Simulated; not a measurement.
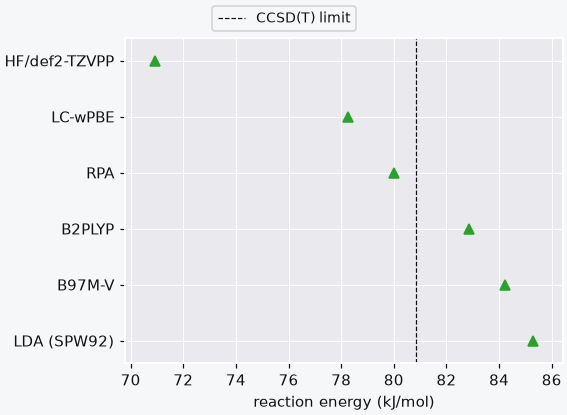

Electronic reaction energy of B₂H₄S₂ (BSBS) + CH₄ (C) → CH₆B₂S (BSBC) + H₂S (S) (SMILES in brackets) at several levels (functionals in def2-TZVPP unless a basis is named), isolated molecules at PBE0-D4 triple-zeta geometries, minima by their frequencies, no zero-point or thermal terms. The line is frozen-core CCSD(T) at the basis limit (MP2 extrapolated from triple and quadruple zeta, plus CCSD(T) less MP2 in a smaller set). RPA and B2PLYP hold a correlation term that converges slowly with the basis, so part of the distance to the limit is basis error. No dispersion term is added to LC-wPBE and B2PLYP.

What range do the values span, the line included?

Answer. From 70.9 kJ/mol (HF/def2-TZVPP) to 85.3 kJ/mol (LDA (SPW92)).

Give the values.

Answer.
```tsv
level	kJ/mol	less CCSD(T) limit
HF/def2-TZVPP	70.9	−9.9
LC-wPBE	78.3	−2.6
RPA	80.0	−0.9
B2PLYP	82.8	2.0
B97M-V	84.2	3.4
LDA (SPW92)	85.3	4.4
CCSD(T) limit	80.8	0.0
```

Known limits of this run: one conformer of each flexible molecule.
